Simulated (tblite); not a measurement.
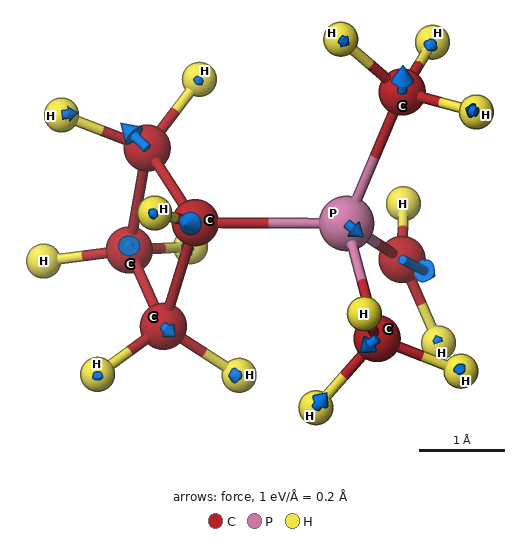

Starting geometry of C7H15P with the computed forces as blue arrows. The picture is a ball-and-stick view, seen from a free direction.

All numbers below come from GFN2-xTB geometry optimisation, gas phase (tblite). 

**Is this structure relaxed? If not, where do the atoms go?**

It isn't relaxed: the largest force vector, on a C atom, is 3.71 eV/Å. The final displacements have little in common with the starting forces (cosine between the two patterns 0.23). The largest move after the best rigid fit is that of an H atom, 0.60 Å. Largest moves by element: H 0.60 Å, C 0.55 Å, P 0.26 Å. Near-neighbour distances that change, for instance: C–P 1.807 → 1.896 Å, C–P 1.616 → 1.700 Å, C–H 1.141 → 1.089 Å, C–C 1.484 → 1.534 Å. Bond angles that change, for instance: C–P–C 108.3° → 131.6°, C–P–C 113.4° → 100.7°, P–C–H 122.4° → 111.3°. Among other motions, torsion angles change about C–P by about 30°. Over 112 geometry steps the energy falls by 1.174 eV. Cost: 0.71 s on 1 thread of Intel(R) Xeon(R) 6975P-C, with other jobs on the host.
